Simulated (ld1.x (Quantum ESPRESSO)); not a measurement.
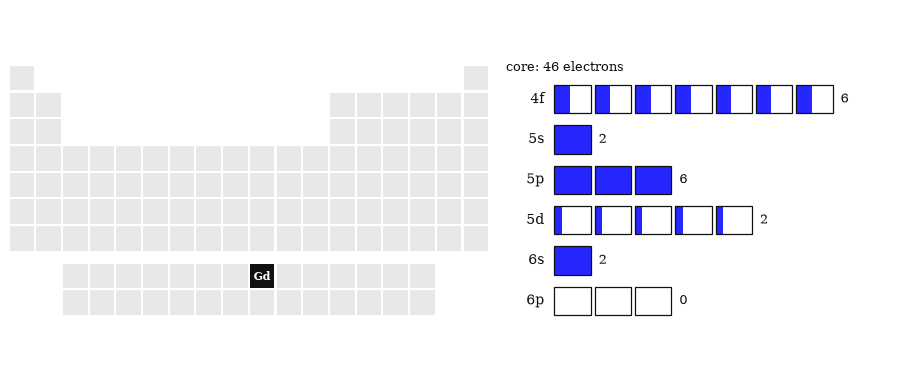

**Figure 1.** Left, the place of gadolinium in the periodic table; right, the valence shells of the reference configuration: a box for each of the 2l + 1 orbitals, shaded by the share of the shell that is filled, with the electron count at the right.

Run report: Gd, pseudopotential generation

Gadolinium (Gd, Z = 64), core [Kr] 4d10, reference valence 4f6 5s2 5p6 5d2 6s2 6p0, valence charge 18. Level asked for: RRKJ potential, LDA (PZ), scalar-relativistic, made with ld1.x (Quantum ESPRESSO) 7.5.

## The input
```
 &input
   title='Gd', zed=64., rel=1, dft='PZ', iswitch=3,
   config='[Xe] 4f6 5d2 6s2 6p0',
   nld=4, rlderiv=2.55, eminld=-6.0, emaxld=5.0, deld=0.02
 /
 &inputp
   pseudotype=2, tm=.false., lloc=0,
   nlcc=.true., new_core_ps=.true.,
   file_pseudopw='Gd.UPF', file_wfcaegen='ae.wfc', file_wfcncgen='nc.wfc', file_beta='beta', file_chi='chi'
 /
4
5P  2  1   6.00   0.00  2.35  2.35  0.0
5D  3  2   2.00   0.00  2.30  2.30  0.0
4F  4  3   6.00   0.00  1.00  1.00  0.0
5S  1  0   2.00   0.00  2.10  2.10  0.0
 &test
   configts(1)='4f6 5s2 5p6 5d2 6s2 6p0'
 /
```

Run as:
```bash
ld1.x < Gd.in > Gd.out
```

## The program's output
```
     Program LD1 v.7.5
     --------------------------- All-electron run ----------------------------

     Gd
     scalar relativistic calculation

     atomic number is 64.00
     dft =PZ   lsd =0 sic =0 latt =0  beta=0.20 tr2=1.0E-14
     Exchange-correlation= PZ
                           (   1   1   0   0   0   0   0)
     mesh =1263 r(mesh) = 101.10069 a.u. xmin = -7.00 dx = 0.01250
     1 Ry =  13.60569312 eV, c = 137.03599908

     n l     nl                  e(Ry)          e(Ha)          e(eV)
     1 0     1S 1( 2.00)     -3679.6997     -1839.8499    -50064.8651
     2 0     2S 1( 2.00)      -608.1442      -304.0721     -8274.2231
     2 1     2P 1( 6.00)      -541.4687      -270.7344     -7367.0576
     3 0     3S 1( 2.00)      -135.3144       -67.6572     -1841.0467
     3 1     3P 1( 6.00)      -114.6605       -57.3302     -1560.0349
     4 0     4S 1( 2.00)       -27.6912       -13.8456      -376.7580
     4 1     4P 1( 6.00)       -20.8637       -10.4318      -283.8651
     3 2     3D 1(10.00)       -87.3311       -43.6656     -1188.2003
     5 0     5S 1( 2.00)        -3.9297        -1.9649       -53.4665
     5 1     5P 1( 6.00)        -2.2170        -1.1085       -30.1633
     4 2     4D 1(10.00)       -11.4140        -5.7070      -155.2948
     4 3     4F 1( 6.00)        -1.1388        -0.5694       -15.4941
     5 2     5D 1( 2.00)        -0.2745        -0.1372        -3.7347
     6 0     6S 1( 2.00)        -0.3360        -0.1680        -4.5721
     6 1     6P 1( 0.00)        -0.1072        -0.0536        -1.4585

     final scf error:  8.7E-15 reached in  28 iterations

     Etot =  -22526.476835 Ry,  -11263.238418 Ha, -306488.330963 eV

     Ekin =   24185.453381 Ry,   12092.726691 Ha,  329059.856749 eV
     Encl =  -54934.310101 Ry,  -27467.155050 Ha, -747419.365153 eV
     Eh   =    8703.439184 Ry,    4351.719592 Ha,  118416.322651 eV
     Exc  =    -481.059300 Ry,    -240.529650 Ha,   -6545.145210 eV

     normalization and overlap integrals

     s(1S/1S) =  1.000000  <r> =   0.0219  <r2> =    0.0007  r(max) =   0.0140
     s(2S/2S) =  1.000000  <r> =   0.0933  <r2> =    0.0103  r(max) =   0.0794
     s(2P/2P) =  1.000000  <r> =   0.0824  <r2> =    0.0083  r(max) =   0.0642
     s(3S/3S) =  1.000000  <r> =   0.2447  <r2> =    0.0684  r(max) =   0.2239
     s(3P/3P) =  1.000000  <r> =   0.2432  <r2> =    0.0685  r(max) =   0.2212
     s(4S/4S) =  1.000000  <r> =   0.5522  <r2> =    0.3441  r(max) =   0.5174
     s(4P/4P) =  1.000000  <r> =   0.5840  <r2> =    0.3879  r(max) =   0.5372
     s(3D/3D) =  1.000000  <r> =   0.2213  <r2> =    0.0576  r(max) =   0.1811
     s(5S/5S) =  1.000000  <r> =   1.3088  <r2> =    1.9261  r(max) =   1.1807
     s(5P/5P) =  1.000000  <r> =   1.5219  <r2> =    2.6295  r(max) =   1.3379
     s(4D/4D) =  1.000000  <r> =   0.6328  <r2> =    0.4641  r(max) =   0.5577
     s(4F/4F) =  1.000000  <r> =   0.8146  <r2> =    0.8484  r(max) =   0.5577
     s(5D/5D) =  1.000000  <r> =   2.5342  <r2> =    7.8107  r(max) =   1.8517
     s(6S/6S) =  1.000000  <r> =   3.7976  <r2> =   16.3890  r(max) =   3.2095
     s(6P/6P) =  1.000000  <r> =   5.3141  <r2> =   32.5688  r(max) =   4.3869

     ------------------------ End of All-electron run ------------------------

     --------------------- Generating NC pseudopotential ---------------------

      Generating local pot.: lloc=0, matching radius rcloc =   2.1000

      Computing core charge for nlcc:

       r > 0.85 : true rho core
      Core charge pseudized with two Bessel functions
      Integrated core pseudo-charge :  27.39

      Wfc   5P  rcut= 2.378  Estimated cut-off energy=       32.62 Ry
      This function has    0 nodes for 0 < r <    2.378

      Wfc   5D  rcut= 2.319  Estimated cut-off energy=       43.15 Ry
      This function has    0 nodes for 0 < r <    2.319

      Wfc   4F  rcut= 0.991  Estimated cut-off energy=      301.19 Ry
      This function has    0 nodes for 0 < r <    0.991

     ------------------- End of pseudopotential generation -------------------

     --------------------------- All-electron run ----------------------------

     Gd
     scalar relativistic calculation

     atomic number is 64.00
     dft =PZ   lsd =0 sic =0 latt =0  beta=0.20 tr2=1.0E-14
     Exchange-correlation= PZ
                           (   1   1   0   0   0   0   0)
     mesh =1263 r(mesh) = 101.10069 a.u. xmin = -7.00 dx = 0.01250
     1 Ry =  13.60569312 eV, c = 137.03599908

     n l     nl                  e(Ry)          e(Ha)          e(eV)
     1 0     1S 1( 2.00)     -3679.6997     -1839.8499    -50064.8651
     2 0     2S 1( 2.00)      -608.1442      -304.0721     -8274.2231
     2 1     2P 1( 6.00)      -541.4687      -270.7344     -7367.0576
     3 0     3S 1( 2.00)      -135.3144       -67.6572     -1841.0467
     3 1     3P 1( 6.00)      -114.6605       -57.3302     -1560.0349
     4 0     4S 1( 2.00)       -27.6912       -13.8456      -376.7580
     4 1     4P 1( 6.00)       -20.8637       -10.4318      -283.8651
     3 2     3D 1(10.00)       -87.3311       -43.6656     -1188.2003
     5 0     5S 1( 2.00)        -3.9297        -1.9649       -53.4665
     5 1     5P 1( 6.00)        -2.2170        -1.1085       -30.1633
     4 2     4D 1(10.00)       -11.4140        -5.7070      -155.2948
     4 3     4F 1( 6.00)        -1.1388        -0.5694       -15.4941
     5 2     5D 1( 2.00)        -0.2745        -0.1372        -3.7347
     6 0     6S 1( 2.00)        -0.3360        -0.1680        -4.5721
     6 1     6P 1( 0.00)        -0.1072        -0.0536        -1.4585

     final scf error:  8.7E-15 reached in  28 iterations

     Etot =  -22526.476835 Ry,  -11263.238418 Ha, -306488.330963 eV

     Ekin =   24185.453381 Ry,   12092.726691 Ha,  329059.856749 eV
     Encl =  -54934.310101 Ry,  -27467.155050 Ha, -747419.365153 eV
     Eh   =    8703.439184 Ry,    4351.719592 Ha,  118416.322651 eV
     Exc  =    -481.059300 Ry,    -240.529650 Ha,   -6545.145210 eV

     normalization and overlap integrals

     s(1S/1S) =  1.000000  <r> =   0.0219  <r2> =    0.0007  r(max) =   0.0140
     s(2S/2S) =  1.000000  <r> =   0.0933  <r2> =    0.0103  r(max) =   0.0794
     s(2P/2P) =  1.000000  <r> =   0.0824  <r2> =    0.0083  r(max) =   0.0642
     s(3S/3S) =  1.000000  <r> =   0.2447  <r2> =    0.0684  r(max) =   0.2239
     s(3P/3P) =  1.000000  <r> =   0.2432  <r2> =    0.0685  r(max) =   0.2212
     s(4S/4S) =  1.000000  <r> =   0.5522  <r2> =    0.3441  r(max) =   0.5174
     s(4P/4P) =  1.000000  <r> =   0.5840  <r2> =    0.3879  r(max) =   0.5372
     s(3D/3D) =  1.000000  <r> =   0.2213  <r2> =    0.0576  r(max) =   0.1811
     s(5S/5S) =  1.000000  <r> =   1.3088  <r2> =    1.9261  r(max) =   1.1807
     s(5P/5P) =  1.000000  <r> =   1.5219  <r2> =    2.6295  r(max) =   1.3379
     s(4D/4D) =  1.000000  <r> =   0.6328  <r2> =    0.4641  r(max) =   0.5577
     s(4F/4F) =  1.000000  <r> =   0.8146  <r2> =    0.8484  r(max) =   0.5577
     s(5D/5D) =  1.000000  <r> =   2.5342  <r2> =    7.8107  r(max) =   1.8517
     s(6S/6S) =  1.000000  <r> =   3.7976  <r2> =   16.3890  r(max) =   3.2095
     s(6P/6P) =  1.000000  <r> =   5.3141  <r2> =   32.5688  r(max) =   4.3869

     ------------------------ End of All-electron run ------------------------

     Computing logarithmic derivative in   2.54692
     Message from routine compute phi:
     negative determinant

      ld=  -0.742866 f2ae -1.651335 faenor  0.624240

       Warning: n=4, l=3 expected 0 nodes, found 1
       Setting wfc to zero for this iteration
       (This warning will only be printed once per wavefunction)

       Warning: n=2, l=1 expected 0 nodes, found 1
       Setting wfc to zero for this iteration
       (This warning will only be printed once per wavefunction)

       Warning: n=1, l=0 expected 0 nodes, found 1
       Setting wfc to zero for this iteration
       (This warning will only be printed once per wavefunction)

       Warning: n=3, l=2 expected 0 nodes, found 1
       Setting wfc to zero for this iteration
       (This warning will only be printed once per wavefunction)

       Warning: n=2, l=0 expected 1 nodes, found 0
       Setting wfc to zero for this iteration
       (This warning will only be printed once per wavefunction)

     Message from routine run_pseudo:
     Warning: convergence not achieved

       Warning: n=3, l=1 expected 1 nodes, found 2
       Setting wfc to zero for this iteration
       (This warning will only be printed once per wavefunction)

     Computing logarithmic derivative in   2.54692
     Computing the partial wave expansion
       no projector for channel:   0
     R is outside the sphere for l=    1 j= 0.00
     R is outside the sphere for l=    2 j= 0.00
     R is outside the sphere for l=    3 j= 0.00

     ---------------------- Testing the pseudopotential ----------------------

     Gd
     scalar relativistic calculation

     atomic number is 64.00   valence charge is 18.00
     dft =PZ   lsd =0 sic =0 latt =0  beta=0.20 tr2=1.0E-14
     mesh =1263 r(mesh) = 101.10069 xmin = -7.00 dx = 0.01250

     n l     nl             e AE (Ry)        e PS (Ry)    De AE-PS (Ry)
     4 3     4F   1( 6.00)       -1.13879       -0.34164       -0.79716  !
     1 0     5S   1( 2.00)       -3.92972       -0.00000       -3.92972  !
     2 1     5P   1( 6.00)       -2.21696       -0.74310       -1.47386  !
     3 2     5D   1( 2.00)       -0.27450       -0.10705       -0.16744  !
     2 0     6S   1( 2.00)       -0.33604       -0.54595        0.20991  !
     3 1     6P   1( 0.00)       -0.10719       -0.10719        0.00000

     eps = 1.7E-01  iter =201

     Etot =  -22526.476835 Ry,  -11263.238418 Ha, -306488.330963 eV
     Etotps =  -105.132610 Ry,     -52.566305 Ha,   -1430.402029 eV

     Ekin =      50.068392 Ry,      25.034196 Ha,     681.215173 eV
     Encl =     -61.839036 Ry,     -30.919518 Ha,    -841.362947 eV
     Ehrt =       6.421592 Ry,       3.210796 Ha,      87.370212 eV
     Ecxc =     -99.783558 Ry,     -49.891779 Ha,   -1357.624467 eV
     (Ecc =     -91.071861 Ry,     -45.535931 Ha,   -1239.095793 eV)

     ---------------------- End of pseudopotential test ----------------------
```

## Outcome

- outcome: not converged
- hardware: 1 CPU thread, shared host
- wall time: 2.7 s

## Diagnosis

The pseudo-atom did not reach self-consistency.
